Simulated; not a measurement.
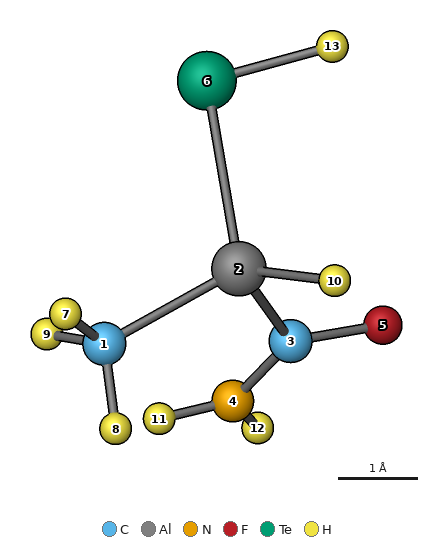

**Figure 1.** The starting structure (ball-and-stick view, seen at a tilt; atoms are numbered from 1 in the order of the input). Sticks mark near contacts.

C$_{2}$H$_{7}$AlFNTe: nudged elastic band

C$_{2}$H$_{7}$AlFNTe, computed with RKS BHLYP/def2-SVP.

It belongs to a series of runs on one base structure; here: band between the two ends. Figures and captions count atoms from 1; the log counts them from 0 in places.

## The input
```yaml
crystal:
  periodic: [false, false, false]
  atoms:
    - { symbol: C, position_ang: [-0.109844, -1.61869, 0.955638] }
    - { symbol: Al, position_ang: [0.933793, 0.011998, 0.542477] }
    - { symbol: C, position_ang: [-0.020725, 0.659568, -1.214378] }
    - { symbol: "N", position_ang: [-1.148603, 0.196024, -1.648809] }
    - { symbol: F, position_ang: [0.412509, 1.637715, -1.948821] }
    - { symbol: Te, position_ang: [0.211987, 2.012113, 2.067016] }
    - { symbol: H, position_ang: [0.258718, -2.083266, 1.877447] }
    - { symbol: H, position_ang: [-0.020748, -2.383006, 0.172167] }
    - { symbol: H, position_ang: [-1.179466, -1.432289, 1.12309] }
    - { symbol: H, position_ang: [2.466465, -0.067255, 0.159475] }
    - { symbol: H, position_ang: [-1.579914, -0.568609, -1.152346] }
    - { symbol: H, position_ang: [-1.628588, 0.601546, -2.442189] }
    - { symbol: H, position_ang: [1.424916, 2.99945, 1.524133] }
basis:
  gaussian: { orbitals: def2-SVP }
hamiltonian:
  xc: { name: BHLYP }
neb:
  order_check: false
  images: 7
  f_tol: 0.05
  max_iterations: 17
  initial_path: idpp
  spring: 0.5
  final_atoms:
    - { symbol: C, position_ang: [-0.14603909, -1.5926054, 0.99481888] }
    - { symbol: Al, position_ang: [0.89993561, 0.04055226, 0.59611155] }
    - { symbol: C, position_ang: [0.0467087, 0.62229071, -1.23445282] }
    - { symbol: "N", position_ang: [-1.05009241, 0.13547617, -1.72007154] }
    - { symbol: F, position_ang: [0.52004434, 1.57606669, -1.97648182] }
    - { symbol: Te, position_ang: [0.05619032, 2.07035871, 2.01535197] }
    - { symbol: H, position_ang: [0.00801342, -2.3823023, 0.24763476] }
    - { symbol: H, position_ang: [-1.22737756, -1.41862312, 1.08088239] }
    - { symbol: H, position_ang: [0.1627848, -2.01818761, 1.95654489] }
    - { symbol: H, position_ang: [2.45399195, -0.02609551, 0.30944585] }
    - { symbol: H, position_ang: [-1.50671056, -0.61365155, -1.22236791] }
    - { symbol: H, position_ang: [-1.48261056, 0.50885254, -2.55534044] }
    - { symbol: H, position_ang: [1.28566104, 3.06316743, 1.52282424] }
```

Machine: 2 threads of AMD EPYC (Zen 3), 16 GiB of memory available, shared host.

Command:
```bash
dft run input.yaml --threads 2 --pin off --max-ram 3072MiB --backend cpu --events-out ev --progress --plain --runs-dir out
```

## Output
```
Engine: dft, x86_64-unknown-linux-gnu
Functional definition: BHLYP
  parameter a = 0.5
  exchange = (1 - a)*b88_x + a*exact_x
  correlation = lyp_c
1562 factors; integrals over basis functions are off by at most 3.5e-4 eV
mean field evaluation 1: about -20268.5135 eV, gradient 4.8e1 eV
mean field evaluation 2: about -20269.5122 eV, gradient 4.2e1 eV
mean field evaluation 4: about -20273.5851 eV, gradient 2.0e0 eV
mean field evaluation 8: about -20273.6815 eV, gradient 1.1e-1 eV
mean field evaluation 16: about -20273.6815 eV, gradient 6.9e-5 eV
mean field -20273.68153993 eV, -745.0440545976 hartree, gradient 6.9e-5 eV, S^2 0.000000; 0 other end points of the search recorded, 0 dependent functions left out
the calculation of the forces begins
reference -20273.68173317 eV, -745.0440616991 hartree; 36, 36 occupied and 99, 99 virtual orbitals, 1562 factors
1562 factors; integrals over basis functions are off by at most 8.1e-4 eV
mean field evaluation 32: about -20273.6815 eV, gradient 6.7e-5 eV
mean field -20273.68149033 eV, -745.0440527749 hartree, gradient 6.9e-5 eV, S^2 0.000000; 0 other end points of the search recorded, 0 dependent functions left out
[... from here on the field's lines of each further geometry are left out, up to the last ...]
NEB iter   1: max|band force component| = 5.824e-1 eV/Å  barrier→ = 0.1161 eV  barrier← = 0.1160 eV  Δτ_max = 0.1189 Å  (260 SCF iters)
NEB iter   2: max|band force component| = 2.358e-1 eV/Å  barrier→ = 0.0527 eV  barrier← = 0.0527 eV  CI = image 4  Δτ_max = 0.1019 Å  (236 SCF iters)
NEB iter   3: max|band force component| = 1.050e-1 eV/Å  barrier→ = 0.0465 eV  barrier← = 0.0465 eV  CI = image 4  Δτ_max = 0.0674 Å  (236 SCF iters)
NEB iter   4: max|band force component| = 8.720e-2 eV/Å  barrier→ = 0.0433 eV  barrier← = 0.0433 eV  CI = image 4  Δτ_max = 0.0248 Å  (224 SCF iters)
NEB iter   5: max|band force component| = 5.362e-2 eV/Å  barrier→ = 0.0428 eV  barrier← = 0.0427 eV  CI = image 4  Δτ_max = 0.0423 Å  (194 SCF iters)
NEB iter   6: max|band force component| = 5.030e-2 eV/Å  barrier→ = 0.0424 eV  barrier← = 0.0424 eV  CI = image 4  Δτ_max = 0.0180 Å  (217 SCF iters)
the calculation of the forces begins
reference -20273.67537926 eV, -745.0438281970 hartree; 36, 36 occupied and 99, 99 virtual orbitals, 1562 factors
1562 factors; integrals over basis functions are off by at most 4.4e-4 eV
mean field evaluation 544: about -20273.5433 eV, gradient 2.0e0 eV
mean field -20273.63919316 eV, -745.0424983825 hartree, gradient 2.7e-5 eV, S^2 0.000000; 1 other end points of the search recorded, 0 dependent functions left out
the calculation of the forces begins
reference -20273.63938515 eV, -745.0425054379 hartree; 36, 36 occupied and 99, 99 virtual orbitals, 1562 factors
NEB iter   7: max|band force component| = 1.889e-2 eV/Å  barrier→ = 0.0423 eV  barrier← = 0.0423 eV  CI = image 4  Δτ_max = 0.0000 Å  (400 SCF iters)
```

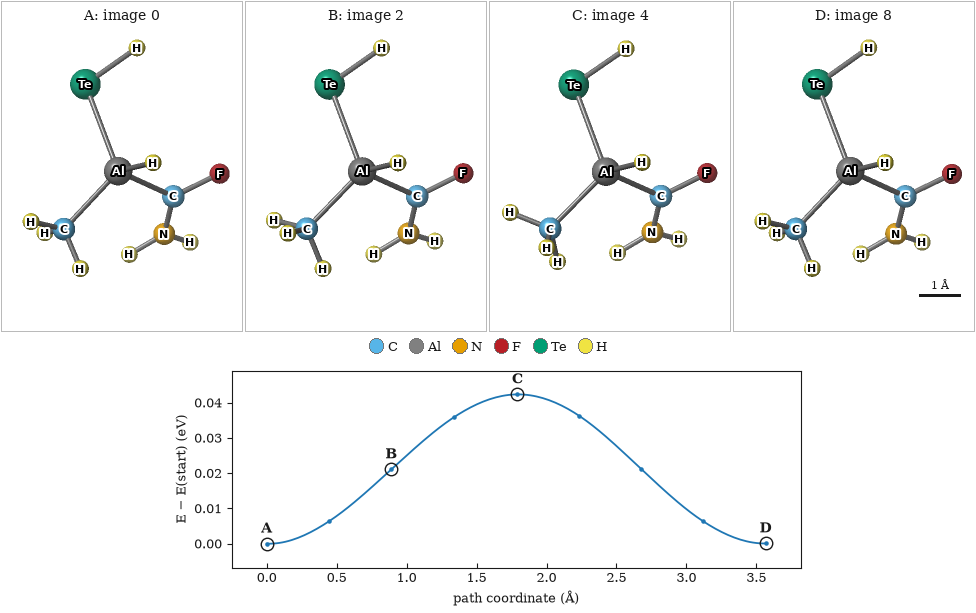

**Figure 2.** Images of the last band (counted from 0; ball-and-stick, seen at a tilt) above the energy along the path; the line is a cubic interpolation that uses the forces. The highest image is number 4, 0.042 eV above the start and 0.042 eV above the end (the climbing image); start and end have the same energy. The path is 3.57 Å long. The band converged in 7 iterations.

```
Total energy: -20273.63938515 eV, -745.0425054379 hartree
Atom 0 at    -0.213854    -1.511766     1.196263 Å, force     0.003742     0.008881    -0.012983 eV/Å
Atom 1 at     0.739642     0.169580     0.742865 Å, force    -0.005599    -0.007682    -0.002815 eV/Å
Atom 2 at     0.250828     0.482019    -1.277961 Å, force     0.005526    -0.017652     0.018891 eV/Å
Atom 3 at    -0.696068    -0.110546    -1.932245 Å, force     0.007473     0.008808     0.006912 eV/Å
Atom 4 at     0.833069     1.392540    -1.996369 Å, force     0.004351     0.014050    -0.014605 eV/Å
Atom 5 at    -0.528898     2.267510     1.665924 Å, force    -0.001115     0.000243     0.004753 eV/Å
Atom 6 at     0.500595    -2.269544     1.536949 Å, force     0.004765    -0.001683     0.005217 eV/Å
Atom 7 at    -0.767999    -1.977694     0.369049 Å, force    -0.001189    -0.000175    -0.003118 eV/Å
Atom 8 at    -0.934750    -1.370186     2.008141 Å, force    -0.003070    -0.000245     0.007641 eV/Å
Atom 9 at     2.319362     0.252192     0.765612 Å, force    -0.001489    -0.000287     0.001033 eV/Å
Atom 10 at    -1.220113    -0.837368    -1.470382 Å, force    -0.008574    -0.001347    -0.007235 eV/Å
Atom 11 at    -0.954438     0.163710    -2.871425 Å, force    -0.003880    -0.003421     0.001257 eV/Å
Atom 12 at     0.693123     3.314851     1.278480 Å, force    -0.000941     0.000511    -0.004949 eV/Å
Dipole moment:    -0.503873    -0.611420    -1.298531 e Å
this run last wrote the band of iteration 7 to [file]
```

## The last band as extended XYZ (Å, eV, eV/Å)
```
13
Properties=species:S:1:pos:R:3:forces:R:3 image=0 energy=-20273.68154
C    -0.1098   -1.6187    0.9556   -0.0003  -0.0087   0.0010
Al    0.9338    0.0120    0.5425   -0.0008   0.0005  -0.0014
C    -0.0207    0.6596   -1.2144    0.0010  -0.0036   0.0063
N    -1.1486    0.1960   -1.6488   -0.0018   0.0016  -0.0025
F     0.4125    1.6377   -1.9488    0.0001   0.0012  -0.0030
Te    0.2120    2.0121    2.0670    0.0017   0.0005  -0.0006
H     0.2587   -2.0833    1.8774   -0.0044   0.0033  -0.0071
H    -0.0207   -2.3830    0.1722   -0.0016   0.0056   0.0064
H    -1.1795   -1.4323    1.1231    0.0060  -0.0028  -0.0005
H     2.4665   -0.0673    0.1595   -0.0002   0.0008   0.0007
H    -1.5799   -0.5686   -1.1523    0.0006   0.0001   0.0003
H    -1.6286    0.6015   -2.4422    0.0002   0.0003   0.0000
H     1.4249    2.9994    1.5241   -0.0005   0.0011   0.0005
13
Properties=species:S:1:pos:R:3:forces:R:3 image=1 energy=-20273.67522
C    -0.1316   -1.5903    1.0181    0.0015   0.0015  -0.0035
Al    0.8927    0.0521    0.5986   -0.0001  -0.0006  -0.0015
C     0.0394    0.6155   -1.2373   -0.0005  -0.0016   0.0016
N    -1.0471    0.1150   -1.7324   -0.0001   0.0005   0.0033
F     0.5046    1.5771   -1.9742   -0.0020   0.0026  -0.0014
Te    0.0294    2.0883    1.9967    0.0029  -0.0006   0.0040
H     0.3636   -2.1463    1.8221   -0.0060   0.0056   0.0118
H    -0.1925   -2.2857    0.1696    0.0127  -0.0065  -0.0004
H    -1.1538   -1.3973    1.3663   -0.0071   0.0005  -0.0145
H     2.4468    0.0008    0.3074    0.0003  -0.0004  -0.0015
H    -1.4980   -0.6421   -1.2420   -0.0016  -0.0001   0.0013
H    -1.4769    0.4840   -2.5711   -0.0024  -0.0001   0.0022
H     1.2438    3.0942    1.4931    0.0024  -0.0009  -0.0014
13
Properties=species:S:1:pos:R:3:forces:R:3 image=2 energy=-20273.66047
C    -0.1541   -1.5683    1.0828    0.0046   0.0052  -0.0108
Al    0.8452    0.0885    0.6496   -0.0015  -0.0061  -0.0028
C     0.1037    0.5730   -1.2565    0.0001  -0.0062   0.0083
N    -0.9401    0.0452   -1.8112    0.0050   0.0044   0.0072
F     0.6090    1.5188   -1.9875   -0.0011   0.0081  -0.0070
Te   -0.1575    2.1532    1.9065    0.0041   0.0010   0.0075
H     0.4473   -2.1996    1.7466   -0.0031   0.0061   0.0222
H    -0.3747   -2.1945    0.2067    0.0165  -0.0090  -0.0055
H    -1.1009   -1.3853    1.6030   -0.0143   0.0016  -0.0154
H     2.4152    0.0757    0.4543   -0.0002  -0.0010  -0.0022
H    -1.4163   -0.7030   -1.3314   -0.0066  -0.0007  -0.0021
H    -1.3137    0.3856   -2.6881   -0.0060  -0.0030   0.0029
H     1.0575    3.1760    1.4399    0.0024  -0.0005  -0.0024
13
Properties=species:S:1:pos:R:3:forces:R:3 image=3 energy=-20273.64562
C    -0.1809   -1.5439    1.1424    0.0062   0.0085  -0.0160
Al    0.7945    0.1266    0.6977   -0.0059  -0.0095  -0.0022
C     0.1745    0.5293   -1.2703    0.0047  -0.0159   0.0143
N    -0.8236   -0.0272   -1.8786    0.0082   0.0095   0.0102
F     0.7206    1.4573   -1.9946    0.0017   0.0144  -0.0124
Te   -0.3454    2.2114    1.7970    0.0036   0.0027   0.0075
H     0.4943   -2.2425    1.6490    0.0030   0.0025   0.0206
H    -0.5687   -2.0939    0.2731    0.0106  -0.0075  -0.0080
H    -1.0261   -1.3783    1.8185   -0.0139   0.0014  -0.0044
H     2.3737    0.1603    0.6082   -0.0009  -0.0012  -0.0020
H    -1.3255   -0.7642   -1.4082   -0.0102  -0.0012  -0.0063
H    -1.1394    0.2829   -2.7887   -0.0072  -0.0047   0.0021
H     0.8726    3.2477    1.3692    0.0002   0.0008  -0.0033
13
Properties=species:S:1:pos:R:3:forces:R:3 image=4 energy=-20273.63919
C    -0.2139   -1.5118    1.1963    0.0037   0.0089  -0.0130
Al    0.7396    0.1696    0.7429   -0.0056  -0.0077  -0.0028
C     0.2508    0.4820   -1.2780    0.0055  -0.0177   0.0189
N    -0.6961   -0.1105   -1.9322    0.0075   0.0088   0.0069
F     0.8331    1.3925   -1.9964    0.0044   0.0140  -0.0146
Te   -0.5289    2.2675    1.6659   -0.0011   0.0002   0.0048
H     0.5006   -2.2695    1.5369    0.0048  -0.0017   0.0052
H    -0.7680   -1.9777    0.3690   -0.0012  -0.0002  -0.0031
H    -0.9347   -1.3702    2.0081   -0.0031  -0.0002   0.0076
H     2.3194    0.2522    0.7656   -0.0015  -0.0003   0.0010
H    -1.2201   -0.8374   -1.4704   -0.0086  -0.0013  -0.0072
H    -0.9544    0.1637   -2.8714   -0.0039  -0.0034   0.0013
H     0.6931    3.3149    1.2785   -0.0009   0.0005  -0.0049
13
Properties=species:S:1:pos:R:3:forces:R:3 image=5 energy=-20273.64524
C    -0.2532   -1.4672    1.2404    0.0017   0.0070  -0.0069
Al    0.6837    0.2204    0.7825   -0.0084  -0.0006  -0.0018
C     0.3268    0.4341   -1.2782    0.0077  -0.0185   0.0137
N    -0.5602   -0.2113   -1.9656    0.0076   0.0089   0.0066
F     0.9314    1.3303   -1.9964    0.0038   0.0097  -0.0098
Te   -0.7001    2.3204    1.5194   -0.0015  -0.0019   0.0005
H     0.4658   -2.2748    1.4181    0.0032  -0.0068  -0.0117
H    -0.9562   -1.8424    0.4832   -0.0134   0.0077   0.0053
H    -0.8378   -1.3573    2.1600    0.0097  -0.0028   0.0128
H     2.2544    0.3507    0.9169   -0.0015   0.0006   0.0030
H    -1.0947   -0.9327   -1.5073   -0.0051  -0.0013  -0.0072
H    -0.7656    0.0180   -2.9296   -0.0004  -0.0035  -0.0001
H     0.5261    3.3769    1.1714   -0.0036   0.0015  -0.0045
13
Properties=species:S:1:pos:R:3:forces:R:3 image=6 energy=-20273.66027
C    -0.2941   -1.4163    1.2739   -0.0065   0.0052  -0.0044
Al    0.6268    0.2771    0.8160    0.0024  -0.0037  -0.0006
C     0.4010    0.3861   -1.2707   -0.0143  -0.0030   0.0104
N    -0.4235   -0.3186   -1.9776    0.0204   0.0083   0.0111
F     1.0195    1.2687   -1.9937    0.0125   0.0051  -0.0106
Te   -0.8590    2.3637    1.3670   -0.0023  -0.0019  -0.0020
H     0.4019   -2.2630    1.2835   -0.0005  -0.0062  -0.0192
H    -1.1264   -1.6933    0.6115   -0.0150   0.0125   0.0081
H    -0.7295   -1.3561    2.2775    0.0181  -0.0052   0.0131
H     2.1806    0.4552    1.0523   -0.0020   0.0018   0.0058
H    -0.9627   -1.0355   -1.5176   -0.0051  -0.0052  -0.0091
H    -0.5768   -0.1394   -2.9617   -0.0032  -0.0085   0.0004
H     0.3625    3.4368    1.0546   -0.0045   0.0010  -0.0030
13
Properties=species:S:1:pos:R:3:forces:R:3 image=7 energy=-20273.67519
C    -0.3378   -1.3619    1.2919   -0.0013   0.0032  -0.0025
Al    0.5701    0.3388    0.8425   -0.0022   0.0022  -0.0011
C     0.4669    0.3473   -1.2564    0.0070  -0.0137   0.0078
N    -0.2869   -0.4282   -1.9681    0.0064   0.0091   0.0068
F     1.0963    1.2119   -1.9917    0.0020   0.0063  -0.0054
Te   -1.0035    2.3969    1.2244   -0.0029   0.0001   0.0001
H     0.3113   -2.2310    1.1304   -0.0038  -0.0027  -0.0149
H    -1.2729   -1.5409    0.7430   -0.0104   0.0082   0.0067
H    -0.6156   -1.3743    2.3519    0.0123  -0.0047   0.0062
H     2.1015    0.5628    1.1685   -0.0015   0.0006   0.0018
H    -0.8261   -1.1399   -1.4997   -0.0020  -0.0033  -0.0046
H    -0.3866   -0.3114   -2.9684   -0.0010  -0.0066   0.0007
H     0.2037    3.4953    0.9467   -0.0027   0.0013  -0.0015
13
Properties=species:S:1:pos:R:3:forces:R:3 image=8 energy=-20273.68149
C    -0.2723   -1.4073    1.2214   -0.0010  -0.0060   0.0023
Al    0.7188    0.2455    0.7673   -0.0088  -0.0019   0.0008
C     0.3063    0.4047   -1.2875    0.0139  -0.0079  -0.0037
N    -0.5976   -0.2822   -1.9095    0.0004   0.0027   0.0135
F     0.8786    1.2675   -2.0700   -0.0077   0.0009   0.0029
Te   -0.5952    2.3738    1.5353   -0.0006  -0.0002   0.0007
H     0.1189   -2.2888    0.6964   -0.0022   0.0055   0.0029
H    -1.3509   -1.3488    1.0208    0.0041  -0.0006   0.0008
H    -0.1817   -1.6246    2.2919    0.0014   0.0022  -0.0088
H     2.2960    0.3132    0.8647   -0.0001   0.0013   0.0005
H    -1.1079   -0.9842   -1.3956   -0.0003   0.0014  -0.0088
H    -0.8353   -0.1090   -2.8778   -0.0022  -0.0007  -0.0014
H     0.6428    3.4055    1.1574    0.0032   0.0031  -0.0016
```

## Key numbers

| quantity | value |
| --- | --- |
| outcome | converged |
| highest image above the start | 0.042 eV |
| highest image above the end | 0.042 eV |
| wall time | 8.5 min (CPU time 17 min) |
| peak memory | 0.43 GiB |

## Remarks

Whether the highest image is a saddle point, and of what order, was not checked.
